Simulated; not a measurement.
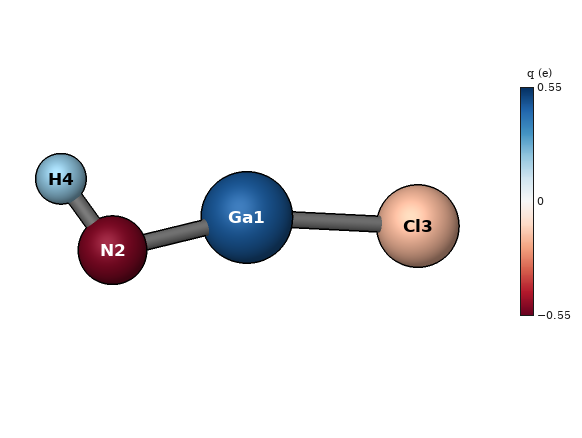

Atoms are coloured by their Mulliken charges. The geometry was computed by an optimisation with PBE0-D4/def2-TZVP. Method: RKS PBE0-D4/def2-TZVP.

Give the Mulliken charges atom by atom.

| atom | value (e) |
| --- | --- |
| Ga1 | 0.47 |
| N2 | −0.52 |
| Cl3 | −0.18 |
| H4 | 0.23 |

Mulliken values depend strongly on the basis set and can even reverse the polarity of a bond.

The PBE0-D4/def2-TZVP vibrational analysis behind this (4 atoms in its input) took 13 s of wall time on 4 threads of Arm Neoverse V2. The host was shared with other jobs. The program was a development build.
